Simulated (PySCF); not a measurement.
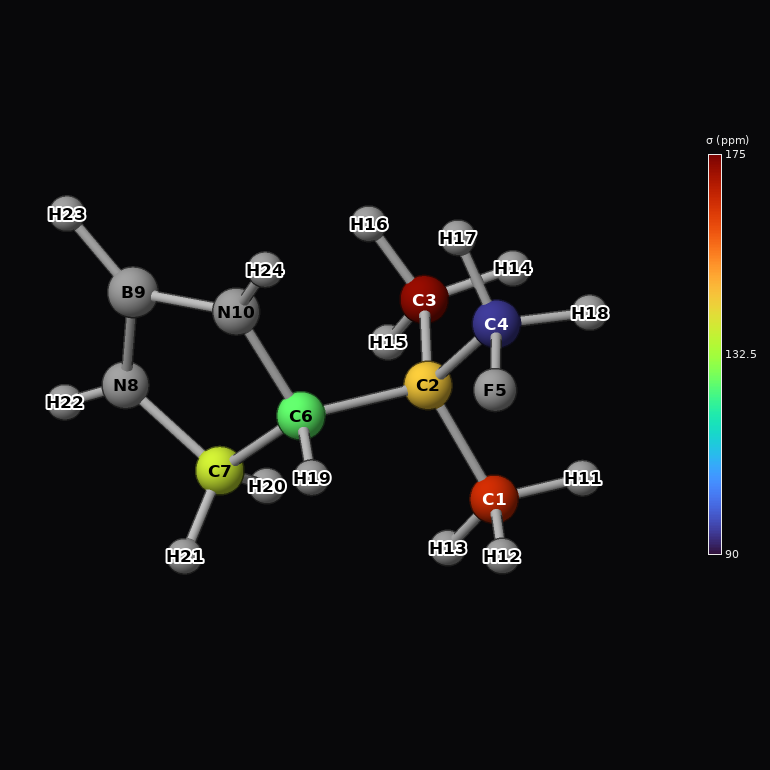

Atoms are coloured by their isotropic NMR shieldings (C only, the others grey). Computed geometry: GFN2-xTB optimisation. No frequency run is at hand to confirm it as a minimum. Method: GIAO PBE0/pcSseg-1 NMR shielding, non-relativistic, gas phase (PySCF 2.14.0).

Which C atom is the most shielded (lowest chemical shift)?

C3 (172.2 ppm).

Which C atom is the least shielded (highest chemical shift)?

C4 (94.9 ppm).

How wide is the range of C shifts?

77.3 ppm.

List the isotropic NMR shieldings of the C atoms.

| atom | σ (ppm) |
| --- | --- |
| C1 | 164.8 |
| C2 | 144.7 |
| C3 | 172.2 |
| C4 | 94.9 |
| C6 | 126.3 |
| C7 | 138.1 |

The geometry is semi-empirical. Around B such bond lengths and angles can be off by a tenth of an ångström or more and by several degrees, and values that hang on the shape move with them.

The PBE0/pcSseg-1 NMR shielding run behind this (24 atoms in its input) needed 54 s of wall time on one thread (processor not recorded).
